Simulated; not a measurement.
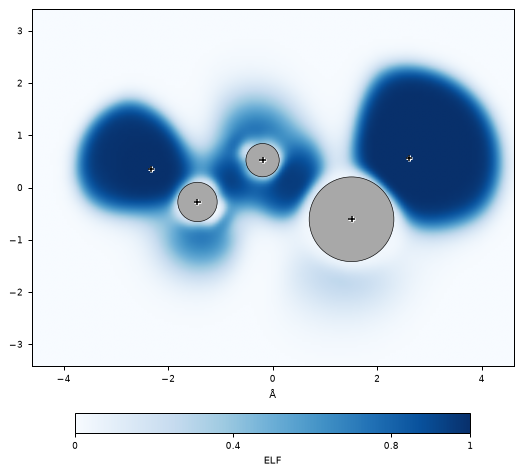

The ELF on a plane through atoms (crosses mark nuclei in the plane; grey discs cover the cores).

These are results of RKS PBE0-D4/def2-TZVP, not measurements.

Candidates:
A. H4NO3Ta
B. CH8AlN
C. CHCuOS

Which system is this?

Answer. Candidate B: CH8AlN on the plane of atoms N2, C3 and H6, which holds Al, N, C and H. C–N (1.48 Å): the ELF peaks at about 0.95 between the atoms (localised, covalent bonding). Al–N (2.04 Å): the ELF peaks at about 0.95 in the valence shell of N, 0.6 Å from its nucleus, and is about 0.75 at the midpoint.

Run times: 3 timed runs behind this (PBE0-D4/def2-TZVP single point; inputs of 5 to 11 atoms) took 1.2 to 1.9 s of wall time each, on 4 threads of Arm Neoverse V2. The hosts were shared with other jobs. The program was a development build.
